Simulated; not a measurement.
**Molecular dynamics, with input and output: GeH5O3F (part 1 of 3)**

GeH5O3F, computed with RKS B3LYP-D4/def2-SVP.

It belongs to a series of runs on one base structure; here: dynamics from the highest image of the converged band. Figures and captions count atoms from 1; the log counts them from 0 in places.

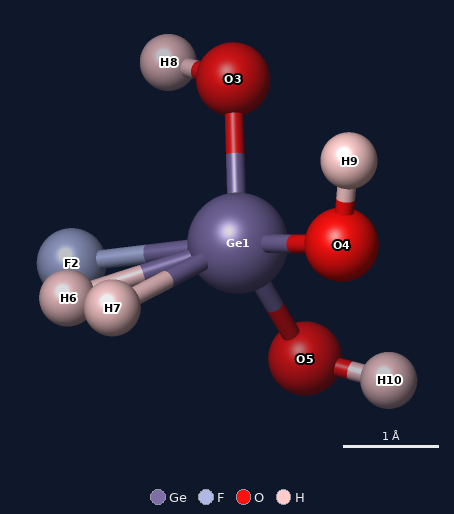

The structure as given in the input (ball-and-stick view, seen at a tilt; atoms are numbered from 1 in the order of the input). Sticks mark near contacts.

The input
```yaml
crystal:
  periodic: [false, false, false]
  atoms:
    - { symbol: Ge, position_ang: [-0.032811, -0.090931, -0.066977] }
    - { symbol: F, position_ang: [1.429116, 1.271106, -0.346496] }
    - { symbol: O, position_ang: [0.936598, -0.801571, 1.22289] }
    - { symbol: O, position_ang: [-1.658192, -0.671315, 0.367587] }
    - { symbol: O, position_ang: [0.094178, -0.542525, -1.759189] }
    - { symbol: H, position_ang: [0.321372, 1.769793, -0.071754] }
    - { symbol: H, position_ang: [-0.602086, 1.618611, 0.143325] }
    - { symbol: H, position_ang: [1.836883, -0.444612, 1.199125] }
    - { symbol: H, position_ang: [-1.68722, -0.969126, 1.288349] }
    - { symbol: H, position_ang: [-0.63804, -1.139329, -1.976758] }
basis:
  gaussian: { orbitals: def2-SVP }
hamiltonian:
  xc: b3lyp
  dispersion: d4
md:
  timestep: 0.5
  n_steps: 200
  ensemble: nve
  temperature: 100.0
  initial_velocities: maxwell_boltzmann
  seed: 5014
```

Launch command:
```bash
dft run input.yaml --threads 2 --pin off --max-ram 3072MiB --backend cpu --events-out ev --progress --plain --runs-dir out
```

Log
```
Engine: dft, aarch64-unknown-linux-gnu
Functional definition: B3LYP
  parameter a0 = 0.2
  parameter ax = 0.72
  parameter ac = 0.81
  exchange = (1 - a0 - ax)*slater_x + ax*b88_x + a0*exact_x
  correlation = (1 - ac)*vwn_rpa_c + ac*lyp_c
1170 factors; integrals over basis functions are off by at most 5.7e-4 eV
mean field evaluation 1: about -65432.3052 eV, gradient 8.8e1 eV
mean field evaluation 2: about -65405.3483 eV, gradient 1.5e2 eV
mean field evaluation 4: about -65445.1902 eV, gradient 4.7e0 eV
mean field evaluation 8: about -65445.2369 eV, gradient 3.7e-1 eV
mean field evaluation 16: about -65445.2371 eV, gradient 6.4e-5 eV
mean field -65445.23707701 eV, -2405.0681022050 hartree, gradient 6.4e-5 eV, S^2 0.000000; 0 other end points of the search recorded, 0 dependent functions left out
the calculation of the forces begins
reference -65445.23729317 eV, -2405.0681101488 hartree; 35, 35 occupied and 78, 78 virtual orbitals, 1170 factors
md step     0: t =     0.00 fs  T =   100.0 K  F+E_penalty+E_count = -65445.52531346 eV  E_kin = 0.103408 eV  conserved = -65445.42190546 eV  (27 SCF iters)
these checks for a lower state are left out or cut short: starts, cluster_reference, orbital_swaps, neighbouring_geometries, increment
1170 factors; integrals over basis functions are off by at most 5.7e-4 eV
mean field -65445.23523549 eV, -2405.0680345305 hartree, gradient 8.0e-5 eV, S^2 0.000000; 0 other end points of the search recorded, 0 dependent functions left out
the calculation of the forces begins
reference -65445.23545183 eV, -2405.0680424807 hartree; 35, 35 occupied and 78, 78 virtual orbitals, 1170 factors
md step     1: t =     0.50 fs  T =    98.2 K  F+E_penalty+E_count = -65445.52336231 eV  E_kin = 0.101506 eV  conserved = -65445.42185667 eV  (28 SCF iters)
[... from here on the SCF iterations and repeated set-up lines of each step are left out, up to the last step ...]
md step     2: t =     1.00 fs  T =    93.3 K  F+E_penalty+E_count = -65445.51824524 eV  E_kin = 0.096505 eV  conserved = -65445.42173996 eV  (27 SCF iters)
md step     3: t =     1.50 fs  T =    87.2 K  F+E_penalty+E_count = -65445.51177888 eV  E_kin = 0.090169 eV  conserved = -65445.42160952 eV  (27 SCF iters)
md step     4: t =     2.00 fs  T =    81.7 K  F+E_penalty+E_count = -65445.50601039 eV  E_kin = 0.084492 eV  conserved = -65445.42151796 eV  (27 SCF iters)
md step     5: t =     2.50 fs  T =    78.2 K  F+E_penalty+E_count = -65445.50238322 eV  E_kin = 0.080885 eV  conserved = -65445.42149813 eV  (23 SCF iters)
md step     6: t =     3.00 fs  T =    77.0 K  F+E_penalty+E_count = -65445.50121368 eV  E_kin = 0.079660 eV  conserved = -65445.42155351 eV  (27 SCF iters)
md step     7: t =     3.50 fs  T =    77.3 K  F+E_penalty+E_count = -65445.50163856 eV  E_kin = 0.079981 eV  conserved = -65445.42165724 eV  (27 SCF iters)
md step     8: t =     4.00 fs  T =    77.6 K  F+E_penalty+E_count = -65445.50204458 eV  E_kin = 0.080284 eV  conserved = -65445.42176057 eV  (27 SCF iters)
md step     9: t =     4.50 fs  T =    76.4 K  F+E_penalty+E_count = -65445.50083863 eV  E_kin = 0.079028 eV  conserved = -65445.42181060 eV  (28 SCF iters)
md step    10: t =     5.00 fs  T =    73.0 K  F+E_penalty+E_count = -65445.49726920 eV  E_kin = 0.075494 eV  conserved = -65445.42177531 eV  (28 SCF iters)
md step    11: t =     5.50 fs  T =    67.9 K  F+E_penalty+E_count = -65445.49190574 eV  E_kin = 0.070240 eV  conserved = -65445.42166616 eV  (27 SCF iters)
md step    12: t =     6.00 fs  T =    62.8 K  F+E_penalty+E_count = -65445.48643961 eV  E_kin = 0.064899 eV  conserved = -65445.42154104 eV  (27 SCF iters)
md step    13: t =     6.50 fs  T =    59.3 K  F+E_penalty+E_count = -65445.48278672 eV  E_kin = 0.061312 eV  conserved = -65445.42147484 eV  (24 SCF iters)
md step    14: t =     7.00 fs  T =    58.4 K  F+E_penalty+E_count = -65445.48195105 eV  E_kin = 0.060440 eV  conserved = -65445.42151066 eV  (24 SCF iters)
md step    15: t =     7.50 fs  T =    59.7 K  F+E_penalty+E_count = -65445.48337665 eV  E_kin = 0.061748 eV  conserved = -65445.42162856 eV  (24 SCF iters)
md step    16: t =     8.00 fs  T =    61.4 K  F+E_penalty+E_count = -65445.48524726 eV  E_kin = 0.063488 eV  conserved = -65445.42175960 eV  (27 SCF iters)
md step    17: t =     8.50 fs  T =    61.6 K  F+E_penalty+E_count = -65445.48553203 eV  E_kin = 0.063701 eV  conserved = -65445.42183145 eV  (27 SCF iters)
md step    18: t =     9.00 fs  T =    59.3 K  F+E_penalty+E_count = -65445.48309511 eV  E_kin = 0.061285 eV  conserved = -65445.42180986 eV  (27 SCF iters)
md step    19: t =     9.50 fs  T =    54.7 K  F+E_penalty+E_count = -65445.47824135 eV  E_kin = 0.056532 eV  conserved = -65445.42170919 eV  (27 SCF iters)
md step    20: t =    10.00 fs  T =    49.3 K  F+E_penalty+E_count = -65445.47251128 eV  E_kin = 0.050933 eV  conserved = -65445.42157791 eV  (28 SCF iters)
md step    21: t =    10.50 fs  T =    44.9 K  F+E_penalty+E_count = -65445.46794393 eV  E_kin = 0.046473 eV  conserved = -65445.42147127 eV  (23 SCF iters)
md step    22: t =    11.00 fs  T =    43.3 K  F+E_penalty+E_count = -65445.46620671 eV  E_kin = 0.044776 eV  conserved = -65445.42143048 eV  (24 SCF iters)
md step    23: t =    11.50 fs  T =    44.9 K  F+E_penalty+E_count = -65445.46794010 eV  E_kin = 0.046471 eV  conserved = -65445.42146935 eV  (24 SCF iters)
md step    24: t =    12.00 fs  T =    49.3 K  F+E_penalty+E_count = -65445.47253624 eV  E_kin = 0.050965 eV  conserved = -65445.42157077 eV  (24 SCF iters)
md step    25: t =    12.50 fs  T =    54.9 K  F+E_penalty+E_count = -65445.47841436 eV  E_kin = 0.056723 eV  conserved = -65445.42169144 eV  (28 SCF iters)
md step    26: t =    13.00 fs  T =    59.9 K  F+E_penalty+E_count = -65445.48370743 eV  E_kin = 0.061931 eV  conserved = -65445.42177656 eV  (27 SCF iters)
md step    27: t =    13.50 fs  T =    63.2 K  F+E_penalty+E_count = -65445.48711886 eV  E_kin = 0.065336 eV  conserved = -65445.42178320 eV  (27 SCF iters)
md step    28: t =    14.00 fs  T =    64.7 K  F+E_penalty+E_count = -65445.48857761 eV  E_kin = 0.066872 eV  conserved = -65445.42170550 eV  (27 SCF iters)
md step    29: t =    14.50 fs  T =    65.5 K  F+E_penalty+E_count = -65445.48930798 eV  E_kin = 0.067721 eV  conserved = -65445.42158680 eV  (27 SCF iters)
md step    30: t =    15.00 fs  T =    67.4 K  F+E_penalty+E_count = -65445.49115152 eV  E_kin = 0.069650 eV  conserved = -65445.42150186 eV  (27 SCF iters)
md step    31: t =    15.50 fs  T =    71.5 K  F+E_penalty+E_count = -65445.49543298 eV  E_kin = 0.073922 eV  conserved = -65445.42151064 eV  (28 SCF iters)
md step    32: t =    16.00 fs  T =    77.8 K  F+E_penalty+E_count = -65445.50206261 eV  E_kin = 0.080447 eV  conserved = -65445.42161544 eV  (30 SCF iters)
md step    33: t =    16.50 fs  T =    84.9 K  F+E_penalty+E_count = -65445.50950805 eV  E_kin = 0.087751 eV  conserved = -65445.42175659 eV  (30 SCF iters)
md step    34: t =    17.00 fs  T =    90.7 K  F+E_penalty+E_count = -65445.51569422 eV  E_kin = 0.093843 eV  conserved = -65445.42185171 eV  (30 SCF iters)
md step    35: t =    17.50 fs  T =    94.2 K  F+E_penalty+E_count = -65445.51925074 eV  E_kin = 0.097406 eV  conserved = -65445.42184520 eV  (30 SCF iters)
md step    36: t =    18.00 fs  T =    95.4 K  F+E_penalty+E_count = -65445.52035891 eV  E_kin = 0.098622 eV  conserved = -65445.42173645 eV  (30 SCF iters)
md step    37: t =    18.50 fs  T =    95.9 K  F+E_penalty+E_count = -65445.52077671 eV  E_kin = 0.099204 eV  conserved = -65445.42157225 eV  (31 SCF iters)
md step    38: t =    19.00 fs  T =    98.3 K  F+E_penalty+E_count = -65445.52311339 eV  E_kin = 0.101690 eV  conserved = -65445.42142307 eV  (30 SCF iters)
md step    39: t =    19.50 fs  T =   104.8 K  F+E_penalty+E_count = -65445.52972960 eV  E_kin = 0.108377 eV  conserved = -65445.42135259 eV  (30 SCF iters)
md step    40: t =    20.00 fs  T =   116.4 K  F+E_penalty+E_count = -65445.54174181 eV  E_kin = 0.120350 eV  conserved = -65445.42139218 eV  (30 SCF iters)
md step    41: t =    20.50 fs  T =   132.5 K  F+E_penalty+E_count = -65445.55853420 eV  E_kin = 0.137006 eV  conserved = -65445.42152836 eV  (27 SCF iters)
md step    42: t =    21.00 fs  T =   151.1 K  F+E_penalty+E_count = -65445.57798162 eV  E_kin = 0.156277 eV  conserved = -65445.42170489 eV  (31 SCF iters)
md step    43: t =    21.50 fs  T =   169.7 K  F+E_penalty+E_count = -65445.59732758 eV  E_kin = 0.175482 eV  conserved = -65445.42184577 eV  (31 SCF iters)
md step    44: t =    22.00 fs  T =   186.2 K  F+E_penalty+E_count = -65445.61438536 eV  E_kin = 0.192502 eV  conserved = -65445.42188346 eV  (30 SCF iters)
md step    45: t =    22.50 fs  T =   200.0 K  F+E_penalty+E_count = -65445.62858053 eV  E_kin = 0.206788 eV  conserved = -65445.42179257 eV  (30 SCF iters)
md step    46: t =    23.00 fs  T =   212.5 K  F+E_penalty+E_count = -65445.64132767 eV  E_kin = 0.219717 eV  conserved = -65445.42161040 eV  (30 SCF iters, 3 dispersion substeps)
md step    47: t =    23.50 fs  T =   226.3 K  F+E_penalty+E_count = -65445.65546547 eV  E_kin = 0.234044 eV  conserved = -65445.42142167 eV  (30 SCF iters, 3 dispersion substeps)
md step    48: t =    24.00 fs  T =   244.3 K  F+E_penalty+E_count = -65445.67391811 eV  E_kin = 0.252596 eV  conserved = -65445.42132232 eV  (31 SCF iters, 3 dispersion substeps)
md step    49: t =    24.50 fs  T =   267.8 K  F+E_penalty+E_count = -65445.69824790 eV  E_kin = 0.276883 eV  conserved = -65445.42136492 eV  (30 SCF iters, 3 dispersion substeps)
md step    50: t =    25.00 fs  T =   296.3 K  F+E_penalty+E_count = -65445.72788304 eV  E_kin = 0.306351 eV  conserved = -65445.42153246 eV  (31 SCF iters, 3 dispersion substeps)
md step    51: t =    25.50 fs  T =   327.5 K  F+E_penalty+E_count = -65445.76038296 eV  E_kin = 0.338629 eV  conserved = -65445.42175354 eV  (30 SCF iters, 3 dispersion substeps)
md step    52: t =    26.00 fs  T =   358.4 K  F+E_penalty+E_count = -65445.79250461 eV  E_kin = 0.370565 eV  conserved = -65445.42193999 eV  (31 SCF iters, 3 dispersion substeps)
md step    53: t =    26.50 fs  T =   386.4 K  F+E_penalty+E_count = -65445.82154036 eV  E_kin = 0.399524 eV  conserved = -65445.42201644 eV  (31 SCF iters, 3 dispersion substeps)
md step    54: t =    27.00 fs  T =   410.5 K  F+E_penalty+E_count = -65445.84647408 eV  E_kin = 0.424533 eV  conserved = -65445.42194143 eV  (31 SCF iters, 3 dispersion substeps)
md step    55: t =    27.50 fs  T =   432.1 K  F+E_penalty+E_count = -65445.86860257 eV  E_kin = 0.446870 eV  conserved = -65445.42173235 eV  (31 SCF iters, 3 dispersion substeps)
md step    56: t =    28.00 fs  T =   454.3 K  F+E_penalty+E_count = -65445.89122748 eV  E_kin = 0.469740 eV  conserved = -65445.42148711 eV  (30 SCF iters, 3 dispersion substeps)
md step    57: t =    28.50 fs  T =   480.4 K  F+E_penalty+E_count = -65445.91812330 eV  E_kin = 0.496766 eV  conserved = -65445.42135775 eV  (31 SCF iters, 3 dispersion substeps)
md step    58: t =    29.00 fs  T =   512.3 K  F+E_penalty+E_count = -65445.95123181 eV  E_kin = 0.529777 eV  conserved = -65445.42145444 eV  (31 SCF iters, 3 dispersion substeps)
md step    59: t =    29.50 fs  T =   548.6 K  F+E_penalty+E_count = -65445.98905807 eV  E_kin = 0.567318 eV  conserved = -65445.42174023 eV  (29 SCF iters, 3 dispersion substeps)
md step    60: t =    30.00 fs  T =   585.2 K  F+E_penalty+E_count = -65446.02722880 eV  E_kin = 0.605180 eV  conserved = -65445.42204923 eV  (31 SCF iters, 3 dispersion substeps)
md step    61: t =    30.50 fs  T =   617.7 K  F+E_penalty+E_count = -65446.06100050 eV  E_kin = 0.638797 eV  conserved = -65445.42220384 eV  (31 SCF iters, 3 dispersion substeps)
md step    62: t =    31.00 fs  T =   643.9 K  F+E_penalty+E_count = -65446.08796031 eV  E_kin = 0.665831 eV  conserved = -65445.42212931 eV  (30 SCF iters, 3 dispersion substeps)
md step    63: t =    31.50 fs  T =   664.7 K  F+E_penalty+E_count = -65446.10920457 eV  E_kin = 0.687325 eV  conserved = -65445.42187932 eV  (30 SCF iters, 3 dispersion substeps)
md step    64: t =    32.00 fs  T =   683.7 K  F+E_penalty+E_count = -65446.12853979 eV  E_kin = 0.706951 eV  conserved = -65445.42158890 eV  (30 SCF iters, 3 dispersion substeps)
md step    65: t =    32.50 fs  T =   705.0 K  F+E_penalty+E_count = -65446.15038740 eV  E_kin = 0.728981 eV  conserved = -65445.42140666 eV  (31 SCF iters, 3 dispersion substeps)
md step    66: t =    33.00 fs  T =   731.2 K  F+E_penalty+E_count = -65446.17751814 eV  E_kin = 0.756092 eV  conserved = -65445.42142656 eV  (30 SCF iters, 3 dispersion substeps)
md step    67: t =    33.50 fs  T =   762.0 K  F+E_penalty+E_count = -65446.20963916 eV  E_kin = 0.787993 eV  conserved = -65445.42164602 eV  (31 SCF iters, 3 dispersion substeps)
md step    68: t =    34.00 fs  T =   794.4 K  F+E_penalty+E_count = -65446.24343286 eV  E_kin = 0.821473 eV  conserved = -65445.42195961 eV  (31 SCF iters, 3 dispersion substeps)
md step    69: t =    34.50 fs  T =   823.9 K  F+E_penalty+E_count = -65446.27414212 eV  E_kin = 0.851940 eV  conserved = -65445.42220236 eV  (30 SCF iters, 3 dispersion substeps)
md step    70: t =    35.00 fs  T =   847.0 K  F+E_penalty+E_count = -65446.29811038 eV  E_kin = 0.875882 eV  conserved = -65445.42222877 eV  (31 SCF iters, 3 dispersion substeps)
md step    71: t =    35.50 fs  T =   863.6 K  F+E_penalty+E_count = -65446.31502094 eV  E_kin = 0.893018 eV  conserved = -65445.42200328 eV  (30 SCF iters, 3 dispersion substeps)
md step    72: t =    36.00 fs  T =   876.8 K  F+E_penalty+E_count = -65446.32838069 eV  E_kin = 0.906724 eV  conserved = -65445.42165662 eV  (30 SCF iters, 3 dispersion substeps)
md step    73: t =    36.50 fs  T =   891.7 K  F+E_penalty+E_count = -65446.34349583 eV  E_kin = 0.922075 eV  conserved = -65445.42142034 eV  (30 SCF iters, 3 dispersion substeps)
md step    74: t =    37.00 fs  T =   911.5 K  F+E_penalty+E_count = -65446.36397863 eV  E_kin = 0.942526 eV  conserved = -65445.42145239 eV  (31 SCF iters, 3 dispersion substeps)
md step    75: t =    37.50 fs  T =   935.8 K  F+E_penalty+E_count = -65446.38937737 eV  E_kin = 0.967668 eV  conserved = -65445.42170939 eV  (30 SCF iters, 3 dispersion substeps)
md step    76: t =    38.00 fs  T =   961.0 K  F+E_penalty+E_count = -65446.41579403 eV  E_kin = 0.993790 eV  conserved = -65445.42200355 eV  (31 SCF iters, 3 dispersion substeps)
md step    77: t =    38.50 fs  T =   983.0 K  F+E_penalty+E_count = -65446.43867751 eV  E_kin = 1.016508 eV  conserved = -65445.42216974 eV  (31 SCF iters, 3 dispersion substeps)
md step    78: t =    39.00 fs  T =   999.2 K  F+E_penalty+E_count = -65446.45539236 eV  E_kin = 1.033238 eV  conserved = -65445.42215476 eV  (29 SCF iters, 3 dispersion substeps)
md step    79: t =    39.50 fs  T =  1009.7 K  F+E_penalty+E_count = -65446.46611959 eV  E_kin = 1.044116 eV  conserved = -65445.42200315 eV  (30 SCF iters, 3 dispersion substeps)
md step    80: t =    40.00 fs  T =  1016.8 K  F+E_penalty+E_count = -65446.47323781 eV  E_kin = 1.051443 eV  conserved = -65445.42179474 eV  (30 SCF iters, 3 dispersion substeps)
md step    81: t =    40.50 fs  T =  1023.5 K  F+E_penalty+E_count = -65446.48000623 eV  E_kin = 1.058378 eV  conserved = -65445.42162793 eV  (31 SCF iters, 3 dispersion substeps)
md step    82: t =    41.00 fs  T =  1032.3 K  F+E_penalty+E_count = -65446.48903853 eV  E_kin = 1.067447 eV  conserved = -65445.42159113 eV  (30 SCF iters, 3 dispersion substeps)
md step    83: t =    41.50 fs  T =  1043.7 K  F+E_penalty+E_count = -65446.50094208 eV  E_kin = 1.079218 eV  conserved = -65445.42172421 eV  (30 SCF iters, 3 dispersion substeps)
md step    84: t =    42.00 fs  T =  1055.8 K  F+E_penalty+E_count = -65446.51371833 eV  E_kin = 1.091749 eV  conserved = -65445.42196895 eV  (31 SCF iters, 3 dispersion substeps)
md step    85: t =    42.50 fs  T =  1065.2 K  F+E_penalty+E_count = -65446.52365478 eV  E_kin = 1.101471 eV  conserved = -65445.42218342 eV  (28 SCF iters, 3 dispersion substeps)
md step    86: t =    43.00 fs  T =  1068.9 K  F+E_penalty+E_count = -65446.52756568 eV  E_kin = 1.105352 eV  conserved = -65445.42221416 eV  (28 SCF iters, 3 dispersion substeps)
md step    87: t =    43.50 fs  T =  1066.6 K  F+E_penalty+E_count = -65446.52503649 eV  E_kin = 1.102999 eV  conserved = -65445.42203797 eV  (28 SCF iters, 3 dispersion substeps)
md step    88: t =    44.00 fs  T =  1060.8 K  F+E_penalty+E_count = -65446.51873408 eV  E_kin = 1.096935 eV  conserved = -65445.42179904 eV  (28 SCF iters, 3 dispersion substeps)
md step    89: t =    44.50 fs  T =  1054.6 K  F+E_penalty+E_count = -65446.51225759 eV  E_kin = 1.090570 eV  conserved = -65445.42168756 eV  (28 SCF iters, 3 dispersion substeps)
md step    90: t =    45.00 fs  T =  1049.8 K  F+E_penalty+E_count = -65446.50735151 eV  E_kin = 1.085593 eV  conserved = -65445.42175811 eV  (30 SCF iters, 3 dispersion substeps)
```

The B3LYP-D4/def2-SVP dynamics run behind this (10 atoms in its input) needed 9.9 min (wall time) on 2 threads of Arm Neoverse V1, with a peak memory of 0.27 GiB. The host was shared, and the program was a development build.
